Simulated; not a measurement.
# Electron transmission: linear Ru chain; one Ru replaced by B

The transmission of a linear Ru chain; one Ru replaced by B, at zero bias (LDA). The grey steps count the channels that the perfect lead has open at each energy, the most that could pass. Both spins are treated alike.

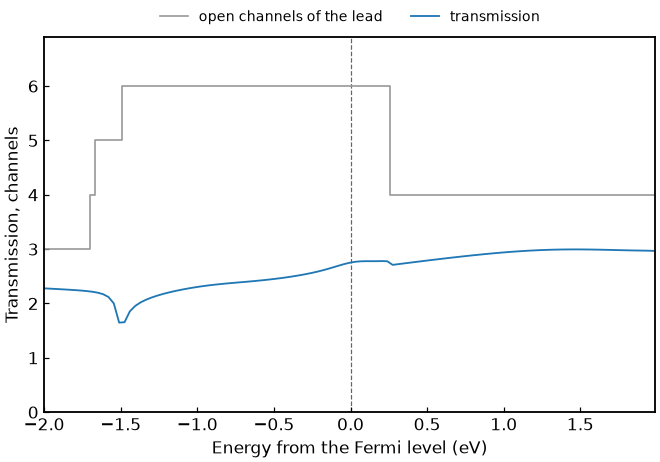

At the Fermi level the lead offers six channels for each spin, of which 2.75 get through. That makes a conductance of 2.75 G₀ (G₀ = 2e²/h). The leads are straight, evenly spaced chains, which a free chain of such atoms needn't be.

Unless a measurement is named, the values are calculated.

Cost of the run (SCF, transmission and DOS, LDA, BRu11, 12 atoms, k-mesh 1×1×5, cutoff 420 eV): 31 s of wall time on 4 threads of Arm Neoverse V2, shared host.
